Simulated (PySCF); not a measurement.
# BrH₇OSi₃: core binding energies at several levels of theory, part 3 of 4

PySCF 2.14.0. Atoms count from 0. Earlier steps stand in the parts before.

## Step 6: Core-electron binding energies: HF, X2C

The job: settings as JSON, then the geometry in Å.

```
{"job": {"kind": "xps", "xc": "HF"}, "charge": 0, "multiplicity": 1}
O     -1.119470    -1.688291     0.329183
Si    -1.694457    -0.190682    -0.147095
Si     0.062600     1.244748     0.429315
Si     2.005993     0.008114     0.013167
Br     1.884045    -0.705092    -2.108701
H     -1.610391    -2.463744     0.041135
H     -2.971069     0.161917     0.553658
H     -1.960658    -0.137142    -1.619400
H      0.067516     2.483709    -0.408531
H      0.010990     1.630320     1.875691
H      2.110011    -1.185267     0.899082
H      3.256417     0.815040     0.132234
```

Level: delta-SCF UKS HF, pcX-2 on the ionised atom, pcseg-1 elsewhere, spin-free X2C.

What it wrote:

```text
ground state, core basis on atom 0 (O), 161 functions
  cycle   1  E = -3544.27364604  |g| = 5.92e-01
  cycle   2  E = -3544.35574423  |g| = 3.40e-01
  cycle   3  E = -3544.37759534  |g| = 6.29e-02
  cycle   4  E = -3544.37913224  |g| = 1.58e-02
  cycle   5  E = -3544.37925808  |g| = 3.71e-03
  cycle   6  E = -3544.37926602  |g| = 9.24e-04
  cycle   7  E = -3544.37926679  |g| = 2.07e-04
  E(ground) = -3544.37926679 Eh
hole in O 1s of atom 0
  cycle   1  E = -3523.79994252  |g| = 2.20e+00
  cycle   2  E = -3524.33512672  |g| = 1.14e+00
  cycle   3  E = -3524.60546498  |g| = 9.75e-02
  cycle   4  E = -3524.60819523  |g| = 1.96e-02
  cycle   5  E = -3524.60856712  |g| = 8.85e-03
  cycle   6  E = -3524.60866533  |g| = 2.52e-03
  cycle   7  E = -3524.60867336  |g| = 9.49e-04
  cycle   8  E = -3524.60867452  |g| = 3.25e-04
  E(ion) = -3524.60867452 Eh   <S^2> = 0.7681   hole on atom = 1.000   binding energy = 537.985 eV
ground state, core basis on atom 1 (Si), 172 functions
  cycle   1  E = -3544.41971732  |g| = 8.06e-02
  cycle   2  E = -3544.42005111  |g| = 2.41e-02
  cycle   3  E = -3544.42013169  |g| = 1.06e-02
  cycle   4  E = -3544.42015286  |g| = 8.37e-04
  cycle   5  E = -3544.42015324  |g| = 2.69e-04
  E(ground) = -3544.42015324 Eh
hole in Si 1s of atom 1
  cycle   1  E = -3475.45252841  |g| = 4.32e+00
  cycle   2  E = -3476.39888111  |g| = 1.02e+00
  cycle   3  E = -3476.50412853  |g| = 1.07e-01
  cycle   4  E = -3476.50746932  |g| = 4.17e-02
  cycle   5  E = -3476.50815613  |g| = 8.48e-03
  cycle   6  E = -3476.50821747  |g| = 3.17e-03
  cycle   7  E = -3476.50823568  |g| = 1.54e-03
  cycle   8  E = -3476.50824205  |g| = 6.84e-04
  cycle   9  E = -3476.50824349  |g| = 2.44e-04
  E(ion) = -3476.50824349 Eh   <S^2> = 0.7546   hole on atom = 1.000   binding energy = 1847.977 eV
hole in Si 2p of atom 1
  cycle   1  E = -3540.16767434  |g| = 1.21e+00
  cycle   2  E = -3540.45718894  |g| = 4.11e-01
  cycle   3  E = -3540.49150297  |g| = 4.54e-02
  cycle   4  E = -3540.49244576  |g| = 2.37e-02
  cycle   5  E = -3540.49275715  |g| = 7.49e-03
  cycle   6  E = -3540.49284158  |g| = 3.72e-03
  cycle   7  E = -3540.49287499  |g| = 1.69e-03
  cycle   8  E = -3540.49288359  |g| = 5.59e-04
  cycle   9  E = -3540.49288441  |g| = 1.53e-04
  E(ion) = -3540.49288441 Eh   <S^2> = 0.7605   hole on atom = 1.002   binding energy = 106.866 eV
  2p3/2 = 106.677 eV   2p1/2 = 107.272 eV
ground state, core basis on atom 2 (Si), 172 functions
  cycle   1  E = -3544.41059017  |g| = 7.20e-02
  cycle   2  E = -3544.41075237  |g| = 5.91e-03
  cycle   3  E = -3544.41076059  |g| = 2.05e-03
  cycle   4  E = -3544.41076179  |g| = 8.88e-04
  cycle   5  E = -3544.41076210  |g| = 2.10e-04
  E(ground) = -3544.41076210 Eh
hole in Si 1s of atom 2
  cycle   1  E = -3475.46931557  |g| = 4.32e+00
  cycle   2  E = -3476.42778922  |g| = 1.03e+00
  cycle   3  E = -3476.54060899  |g| = 8.76e-02
  cycle   4  E = -3476.54292089  |g| = 1.60e-02
  cycle   5  E = -3476.54307764  |g| = 5.18e-03
  cycle   6  E = -3476.54311181  |g| = 2.73e-03
  cycle   7  E = -3476.54312511  |g| = 1.65e-03
  cycle   8  E = -3476.54313330  |g| = 8.32e-04
  cycle   9  E = -3476.54313566  |g| = 3.07e-04
  E(ion) = -3476.54313566 Eh   <S^2> = 0.7554   hole on atom = 1.000   binding energy = 1846.772 eV
hole in Si 2p of atom 2
  cycle   1  E = -3540.17886691  |g| = 1.21e+00
  cycle   2  E = -3540.48143553  |g| = 4.16e-01
  cycle   3  E = -3540.51723598  |g| = 2.88e-02
  cycle   4  E = -3540.51785608  |g| = 1.14e-02
  cycle   5  E = -3540.51800866  |g| = 5.91e-03
  cycle   6  E = -3540.51808463  |g| = 3.19e-03
  cycle   7  E = -3540.51811147  |g| = 1.62e-03
  cycle   8  E = -3540.51811955  |g| = 6.59e-04
  cycle   9  E = -3540.51812070  |g| = 2.55e-04
  E(ion) = -3540.51812070 Eh   <S^2> = 0.7647   hole on atom = 1.002   binding energy = 105.924 eV
  2p3/2 = 105.722 eV   2p1/2 = 106.315 eV
ground state, core basis on atom 3 (Si), 172 functions
  cycle   1  E = -3544.41273398  |g| = 7.24e-02
  cycle   2  E = -3544.41291392  |g| = 6.64e-03
  cycle   3  E = -3544.41292362  |g| = 1.78e-03
  cycle   4  E = -3544.41292488  |g| = 6.48e-04
  cycle   5  E = -3544.41292511  |g| = 1.59e-04
  E(ground) = -3544.41292511 Eh
hole in Si 1s of atom 3
  cycle   1  E = -3475.43291231  |g| = 4.32e+00
  cycle   2  E = -3476.34860001  |g| = 1.06e+00
  cycle   3  E = -3476.49190625  |g| = 1.43e-01
  cycle   4  E = -3476.50150047  |g| = 4.07e-02
  cycle   5  E = -3476.50253610  |g| = 6.59e-03
  cycle   6  E = -3476.50260516  |g| = 3.23e-03
  cycle   7  E = -3476.50262187  |g| = 1.98e-03
  cycle   8  E = -3476.50263230  |g| = 1.04e-03
  cycle   9  E = -3476.50263672  |g| = 4.41e-04
  E(ion) = -3476.50263672 Eh   <S^2> = 0.7557   hole on atom = 1.000   binding energy = 1847.933 eV
hole in Si 2p of atom 3
  cycle   1  E = -3540.14686295  |g| = 1.21e+00
  cycle   2  E = -3540.42076878  |g| = 4.59e-01
  cycle   3  E = -3540.48123102  |g| = 5.76e-02
  cycle   4  E = -3540.48341805  |g| = 1.98e-02
  cycle   5  E = -3540.48381932  |g| = 7.74e-03
  cycle   6  E = -3540.48397672  |g| = 5.59e-03
  cycle   7  E = -3540.48401623  |g| = 3.41e-03
  cycle   8  E = -3540.48404679  |g| = 1.90e-03
  cycle   9  E = -3540.48405591  |g| = 7.12e-04
  cycle  10  E = -3540.48405731  |g| = 1.71e-04
  E(ion) = -3540.48405731 Eh   <S^2> = 0.7700   hole on atom = 1.002   binding energy = 106.910 eV
  2p3/2 = 106.691 eV   2p1/2 = 107.285 eV
```

It took 36 s on 1 thread of Intel Xeon 6975P-C, shared host; peak memory 0.8 GiB.

The holes in one table. −ε is the ground-state orbital energy:

```tsv
hole	stands for	environment	ΔSCF (eV; 2p as the shell's mean)	−ε (eV)	⟨S²⟩
O1s on O0	O0	oxygen bonded to Si, H	537.99	560.0	0.768
Si1s on Si1	Si1	silicon bonded to O, Si, 2 H	1847.98	1876.7	0.755
Si2p on Si1	Si1	silicon bonded to O, Si, 2 H	106.87	115.7	0.760
Si1s on Si2	Si2	silicon bonded to 2 Si, 2 H	1846.77	1876.0	0.755
Si2p on Si2	Si2	silicon bonded to 2 Si, 2 H	105.92	115.1	0.765
Si1s on Si3	Si3	silicon bonded to Br, Si, 2 H	1847.93	1877.0	0.756
Si2p on Si3	Si3	silicon bonded to Br, Si, 2 H	106.89	116.1	0.770
```

With the spin-orbit splitting: Si1 2p3/2 106.68, 2p1/2 107.27 eV; Si2 2p3/2 105.72, 2p1/2 106.32 eV; Si3 2p3/2 106.69, 2p1/2 107.28 eV. The table gives each 2p level as the mean over the whole 2p shell (two parts 2p3/2, one part 2p1/2), which differs a little from the single hole in the log.

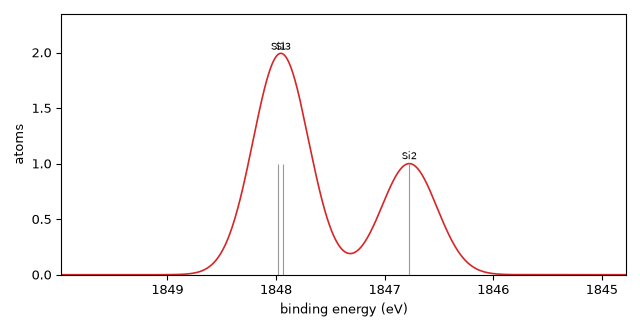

The Si1s photoelectron lines, weighted by the number of atoms. Lines are broadened to a width of 0.60 eV (Gaussian).

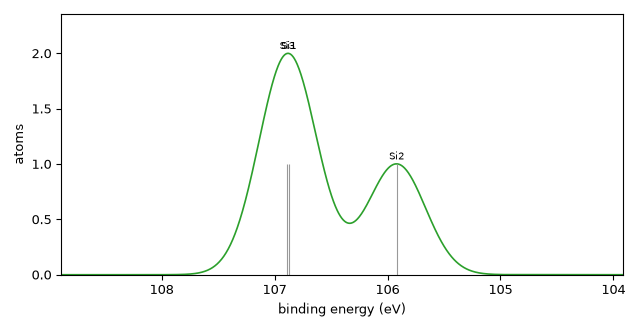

The Si2p photoelectron lines, weighted by the number of atoms. Lines are broadened to a width of 0.60 eV (Gaussian).

## Step 7: Core holes by ΔSCF: SCAN, X2C

Settings changed since step 6:

```diff
@@ -1,2 +1,2 @@
-{"job": {"kind": "xps", "xc": "HF"}, "charge": 0, "multiplicity": 1}
+{"job": {"kind": "xps", "basis": "pcX-1"}, "charge": 0, "multiplicity": 1}
 O     -1.119470    -1.688291     0.329183
```

Level: delta-SCF UKS SCAN, pcX-1 on the ionised atom, pcseg-1 elsewhere, spin-free X2C.

What it wrote:

```text
ground state, core basis on atom 0 (O), 140 functions
  cycle   1  E = -3548.13200997  |g| = 8.04e-01
  cycle   2  E = -3547.72581139  |g| = 1.64e+00
  cycle   3  E = -3548.24301771  |g| = 1.25e-01
  cycle   4  E = -3548.24592684  |g| = 6.14e-02
  cycle   5  E = -3548.24724001  |g| = 1.54e-02
  cycle   6  E = -3548.24732455  |g| = 2.88e-03
  cycle   7  E = -3548.24733244  |g| = 1.17e-03
  cycle   8  E = -3548.24733170  |g| = 1.86e-04
  E(ground) = -3548.48717676 Eh
hole in O 1s of atom 0
  cycle   1  E = -3527.64422429  |g| = 2.21e+00
  cycle   2  E = -3525.62785141  |g| = 2.48e+00
  cycle   3  E = -3528.20333720  |g| = 6.58e-01
  cycle   4  E = -3528.42757954  |g| = 1.83e-01
  cycle   5  E = -3528.44419160  |g| = 8.46e-02
  cycle   6  E = -3528.44919609  |g| = 2.56e-02
  cycle   7  E = -3528.44968445  |g| = 7.99e-03
  cycle   8  E = -3528.44973591  |g| = 1.70e-03
  cycle   9  E = -3528.44973774  |g| = 6.56e-04
  cycle  10  E = -3528.44973723  |g| = 1.52e-04
  E(ion) = -3528.69083888 Eh   <S^2> = 0.7612   hole on atom = 1.000   binding energy = 538.686 eV
ground state, core basis on atom 1 (Si), 152 functions
  cycle   1  E = -3548.34321673  |g| = 1.83e-01
  cycle   2  E = -3548.34328532  |g| = 3.61e-02
  cycle   3  E = -3548.34322348  |g| = 3.09e-02
  cycle   4  E = -3548.34334707  |g| = 1.28e-02
  cycle   5  E = -3548.34337801  |g| = 7.48e-04
  cycle   6  E = -3548.34337625  |g| = 1.26e-04
  E(ground) = -3548.54375658 Eh
hole in Si 1s of atom 1
  cycle   1  E = -3479.39380223  |g| = 4.35e+00
  cycle   2  E = -3477.87487903  |g| = 2.43e+00
  cycle   3  E = -3475.44326976  |g| = 2.28e+00
  cycle   4  E = -3480.17267530  |g| = 7.45e-01
  cycle   5  E = -3480.34336929  |g| = 5.23e-01
  cycle   6  E = -3480.44872965  |g| = 9.84e-02
  cycle   7  E = -3480.45460351  |g| = 4.73e-02
  cycle   8  E = -3480.45598976  |g| = 1.22e-02
  cycle   9  E = -3480.45609084  |g| = 2.86e-03
  cycle  10  E = -3480.45609555  |g| = 6.93e-04
  cycle  11  E = -3480.45609741  |g| = 1.57e-04
  E(ion) = -3480.66417646 Eh   <S^2> = 0.7523   hole on atom = 1.000   binding energy = 1847.097 eV
hole in Si 2p of atom 1
  cycle   1  E = -3544.05157128  |g| = 1.23e+00
  cycle   2  E = -3542.44969487  |g| = 1.54e+00
  cycle   3  E = -3544.12173054  |g| = 5.68e-01
  cycle   4  E = -3544.36533957  |g| = 1.24e-01
  cycle   5  E = -3544.36830022  |g| = 1.52e-01
  cycle   6  E = -3544.37775710  |g| = 2.50e-02
  cycle   7  E = -3544.37801550  |g| = 7.51e-03
  cycle   8  E = -3544.37806395  |g| = 1.85e-03
  cycle   9  E = -3544.37806588  |g| = 8.72e-04
  cycle  10  E = -3544.37806638  |g| = 2.25e-04
  E(ion) = -3544.58895484 Eh   <S^2> = 0.7513   hole on atom = 1.002   binding energy = 107.616 eV
  2p3/2 = 107.368 eV   2p1/2 = 107.990 eV
ground state, core basis on atom 2 (Si), 152 functions
  cycle   1  E = -3548.34053726  |g| = 1.80e-01
  cycle   2  E = -3548.34057579  |g| = 3.77e-02
  cycle   3  E = -3548.34050238  |g| = 4.12e-02
  cycle   4  E = -3548.34092331  |g| = 1.07e-02
  cycle   5  E = -3548.34094019  |g| = 2.60e-03
  cycle   6  E = -3548.34094291  |g| = 2.20e-04
  E(ground) = -3548.54159013 Eh
hole in Si 1s of atom 2
  cycle   1  E = -3479.41505690  |g| = 4.35e+00
  cycle   2  E = -3479.43534429  |g| = 2.13e+00
  cycle   3  E = -3480.04474570  |g| = 7.74e-01
  cycle   4  E = -3480.43691154  |g| = 2.79e-01
  cycle   5  E = -3480.48907789  |g| = 9.47e-02
  cycle   6  E = -3480.49385933  |g| = 3.71e-02
  cycle   7  E = -3480.49459395  |g| = 1.19e-02
  cycle   8  E = -3480.49464138  |g| = 4.98e-03
  cycle   9  E = -3480.49465691  |g| = 9.41e-04
  cycle  10  E = -3480.49465649  |g| = 1.83e-04
  E(ion) = -3480.70305009 Eh   <S^2> = 0.7525   hole on atom = 1.000   binding energy = 1845.981 eV
hole in Si 2p of atom 2
  cycle   1  E = -3544.07011741  |g| = 1.23e+00
  cycle   2  E = -3543.85385720  |g| = 1.13e+00
  cycle   3  E = -3544.35937241  |g| = 2.55e-01
  cycle   4  E = -3544.40528970  |g| = 9.70e-02
  cycle   5  E = -3544.41062677  |g| = 4.23e-02
  cycle   6  E = -3544.41185757  |g| = 6.31e-03
  cycle   7  E = -3544.41186659  |g| = 4.95e-03
  cycle   8  E = -3544.41187298  |g| = 9.77e-04
  cycle   9  E = -3544.41187726  |g| = 3.30e-04
  E(ion) = -3544.62404790 Eh   <S^2> = 0.7525   hole on atom = 1.002   binding energy = 106.602 eV
  2p3/2 = 106.402 eV   2p1/2 = 107.022 eV
ground state, core basis on atom 3 (Si), 152 functions
  cycle   1  E = -3548.33901119  |g| = 1.82e-01
  cycle   2  E = -3548.33908743  |g| = 3.59e-02
  cycle   3  E = -3548.33916271  |g| = 2.55e-02
  cycle   4  E = -3548.33943511  |g| = 4.81e-03
  cycle   5  E = -3548.33943677  |g| = 6.16e-04
  cycle   6  E = -3548.33944311  |g| = 1.84e-04
  E(ground) = -3548.54176919 Eh
hole in Si 1s of atom 3
  cycle   1  E = -3479.37991297  |g| = 4.35e+00
  cycle   2  E = -3477.78103925  |g| = 2.47e+00
  cycle   3  E = -3471.58947628  |g| = 2.69e+00
  cycle   4  E = -3480.21960652  |g| = 5.94e-01
  cycle   5  E = -3480.30802141  |g| = 4.53e-01
  cycle   6  E = -3480.45226894  |g| = 7.03e-02
  cycle   7  E = -3480.45553826  |g| = 3.44e-02
  cycle   8  E = -3480.45630535  |g| = 1.70e-02
  cycle   9  E = -3480.45643160  |g| = 4.99e-03
  cycle  10  E = -3480.45644241  |g| = 1.16e-03
  cycle  11  E = -3480.45644131  |g| = 1.82e-04
  E(ion) = -3480.66470849 Eh   <S^2> = 0.7527   hole on atom = 1.000   binding energy = 1847.029 eV
hole in Si 2p of atom 3
  cycle   1  E = -3544.03627943  |g| = 1.23e+00
  cycle   2  E = -3543.04787492  |g| = 1.48e+00
  cycle   3  E = -3544.18889475  |g| = 5.05e-01
  cycle   4  E = -3544.36649564  |g| = 1.33e-01
  cycle   5  E = -3544.37105513  |g| = 9.81e-02
  cycle   6  E = -3544.37572022  |g| = 2.44e-02
  cycle   7  E = -3544.37601056  |g| = 8.32e-03
  cycle   8  E = -3544.37605744  |g| = 2.28e-03
  cycle   9  E = -3544.37606171  |g| = 8.40e-04
  cycle  10  E = -3544.37606293  |g| = 3.27e-04
  E(ion) = -3544.58811044 Eh   <S^2> = 0.7523   hole on atom = 1.002   binding energy = 107.585 eV
  2p3/2 = 107.306 eV   2p1/2 = 107.931 eV
```

Wall time 24 s (1 thread of Intel Xeon 6975P-C, shared host); peak memory 0.6 GiB.

Binding energies by hole, beside the orbital energy of the ground state; the difference holds orbital relaxation and, for a density functional, its self-interaction error:

```tsv
hole	stands for	environment	ΔSCF (eV; 2p as the shell's mean)	−ε (eV)	⟨S²⟩
O1s on O0	O0	oxygen bonded to Si, H	538.69	516.6	0.761
Si1s on Si1	Si1	silicon bonded to O, Si, 2 H	1847.10	1794.0	0.752
Si2p on Si1	Si1	silicon bonded to O, Si, 2 H	107.58	96.8	0.751
Si1s on Si2	Si2	silicon bonded to 2 Si, 2 H	1845.98	1793.4	0.752
Si2p on Si2	Si2	silicon bonded to 2 Si, 2 H	106.61	96.3	0.752
Si1s on Si3	Si3	silicon bonded to Br, Si, 2 H	1847.03	1794.3	0.753
Si2p on Si3	Si3	silicon bonded to Br, Si, 2 H	107.51	97.1	0.752
```

With the spin-orbit splitting: Si1 2p3/2 107.37, 2p1/2 107.99 eV; Si2 2p3/2 106.40, 2p1/2 107.02 eV; Si3 2p3/2 107.31, 2p1/2 107.93 eV. The table gives each 2p level as the mean over the whole 2p shell (two parts 2p3/2, one part 2p1/2), which differs a little from the single hole in the log.

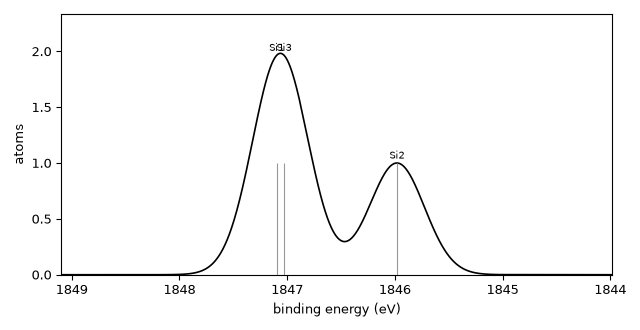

The Si1s photoelectron lines, weighted by the number of atoms. Lines are broadened to a width of 0.60 eV (Gaussian).

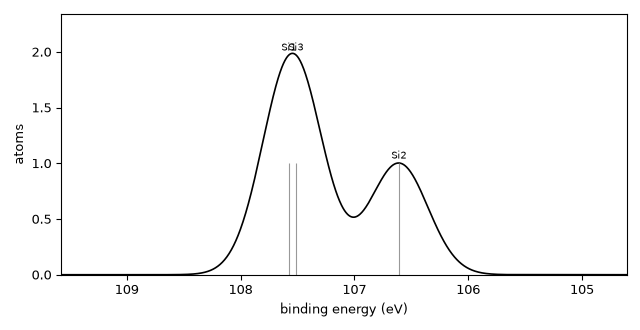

The Si2p photoelectron lines, weighted by the number of atoms. Lines are broadened to a width of 0.60 eV (Gaussian).

(Continued in part 4 of 4.)
